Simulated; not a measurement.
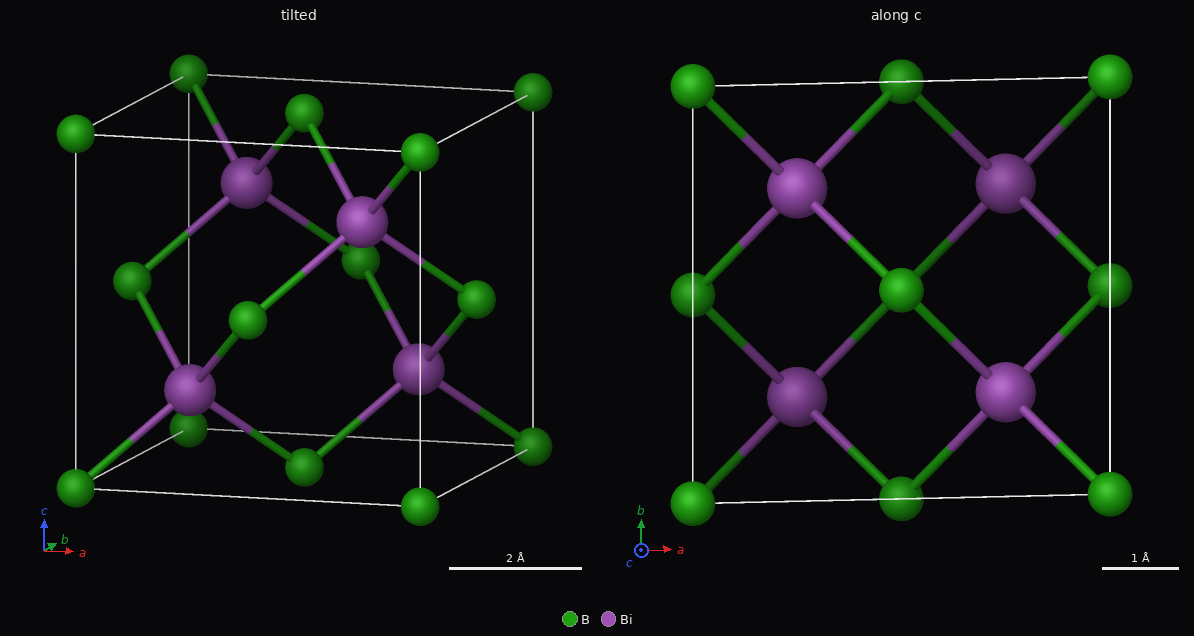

This ball-and-stick model is shown slightly off an axis and along the c axis. Atoms at the boundary of the drawn cell (a repeat of the simulation cell) (the box) are drawn once for each face, edge or corner they touch.

BiB, a = 5.490 Å, b = 5.490 Å, c = 5.490 Å, α = 90.00°, β = 90.00°, γ = 88.70°. Strictly the space group is Imm2 (No. 44, within 0.01 Å). It is a distorted form of a face-centred cubic structure, space group F-43m (No. 216) within 0.25 Å: zinc blende (sphalerite type). Its origin is a structure type filled with these elements by a generator (whether the compound takes this form wasn't checked). The cell was then strained or its atoms displaced on purpose. It was run through an electronic-structure code as a DFT input.

This one geometry was computed with an electronic-structure code (DFT, plane waves, PAW) at three levels of theory: PBE, r2SCAN and HSE06. It was relaxed with r2SCAN and then strained.

Question: Which level gives the highest pressure at this volume, and what does that say about its equilibrium volume?

Answer: Highest: PBE (1.3 GPa), which points to the largest equilibrium volume. Lowest, with the smallest volume: HSE06 (-1.8 GPa). Levels within 0.5 GPa of each other can't be told apart.

Question: How does the band gap change with the level of theory?

Answer: PBE: a gap of 0.20 eV, direct; r2SCAN: a gap of 0.29 eV, direct; HSE06: a gap of 0.75 eV, indirect.

Question: Collect the results in a table.

Answer:
| level | cutoff (eV) | k-mesh of the run's cell | gap (eV) | pressure (GPa) |
| --- | --- | --- | --- | --- |
| PBE | 420 | 8×8×8 | 0.20 | 1.3 |
| r2SCAN | 500 | 8×8×8 | 0.29 | 0.0 |
| HSE06 | 420 | 6×6×6 | 0.75 | -1.8 |

Gaps are taken on the k-mesh, the band path or extra points of each run.

Wall time of the runs with 2 atoms in the input: PBE single point, 1.9 s; r2SCAN single point, 3.9 s; HSE06 single point, 35 s. They ran on 4 threads (processor not recorded). This isn't a like-for-like benchmark. The program was a development build.
